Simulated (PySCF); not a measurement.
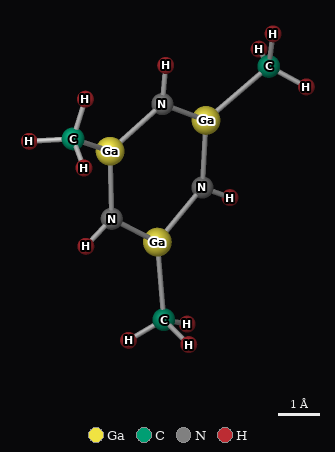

This is the input geometry for a relaxation of C₃H₁₂Ga₃N₃. A ball-and-stick model, seen from a free direction.

The start comes from GFN2-xTB. Its atoms were then displaced at random by about 0.03 Å.

Theory: PySCF 2.14.0, density-fitted response routines, PBE0-D3(BJ)/def2-SVP geometry optimisation, gas phase.

```xyz
21

Ga   -0.4622    1.7447    0.3078
C    -1.4386    3.6261    0.3650
N     0.6255    1.3276   -1.0462
Ga    1.4088   -0.3731   -1.3510
C     2.2944   -0.9387   -3.0576
N     0.8402   -1.5792   -0.0248
Ga   -0.3554   -1.3155    1.3327
C    -1.1313   -2.7961    2.4257
N    -0.9091    0.4768    1.5514
H    -1.0270    4.2304    1.2190
H    -1.2929    4.1697   -0.5370
H    -2.4754    3.5201    0.5560
H     0.8560    2.0817   -1.7269
H     2.3259   -0.0672   -3.6919
H     3.2947   -1.2986   -2.7872
H     1.7702   -1.6902   -3.4995
H     1.1920   -2.5148   -0.1460
H    -1.6669   -2.4013    3.3640
H    -1.9477   -3.3574    1.8688
H    -0.4839   -3.5132    2.7326
H    -1.6040    0.6841    2.2156
```

### Predict the outcome.

The largest moves after the best rigid fit, 0.30 Å, are those of H17 and H20. Largest moves by element: H 0.30 Å, N 0.29 Å, Ga 0.26 Å, C 0.16 Å. Near-neighbour distances that change, for instance: Ga1–C2 2.121 → 1.964 Å, C8–H20 1.014 → 1.101 Å, C5–H16 1.017 → 1.101 Å, N3–Ga4 1.897 → 1.836 Å. Bond angles that change, for instance: N3–Ga1–N9 120.1° → 113.3°, Ga1–N9–Ga7 120.5° → 126.7°, Ga7–C8–H20 116.2° → 111.0°. After 7 geometry steps the energy has fallen by 85.3 kJ/mol.

Final geometry:

```xyz
21

Ga   -0.6542    1.7756    0.2140
C    -1.3290    3.6076    0.4279
N     0.4846    1.2704   -1.1356
Ga    1.1596   -0.4112   -1.4325
C     2.3545   -0.8643   -2.9238
N     0.6110   -1.6431   -0.1855
Ga   -0.5160   -1.3414    1.2328
C    -1.0638   -2.7411    2.4963
N    -1.0887    0.3994    1.3493
H    -0.8501    4.0905    1.2944
H    -1.1186    4.2177   -0.4626
H    -2.4153    3.6096    0.6045
H     0.7501    1.9905   -1.8010
H     2.5371    0.0011   -3.5769
H     3.3238   -1.2192   -2.5403
H     1.9221   -1.6737   -3.5323
H     0.9526   -2.5927   -0.3014
H    -1.4713   -2.3110    3.4229
H    -1.8432   -3.3763    2.0462
H    -0.2150   -3.3912    2.7572
H    -1.7170    0.6188    2.1167
```

The end point in the same view:

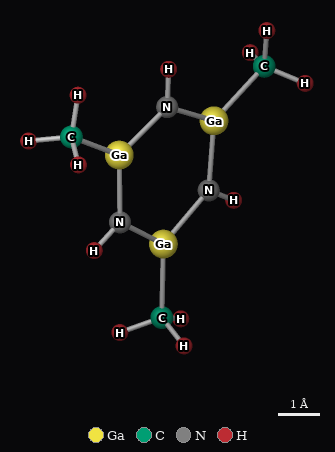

Timing: the PBE0-D3(BJ)/def2-SVP geometry optimisation behind this (21 atoms in its input) needed 1.9 min of wall time on 2 threads of AMD EPYC 9R45, with a peak memory of 1.8 GiB. The host was shared with other jobs.
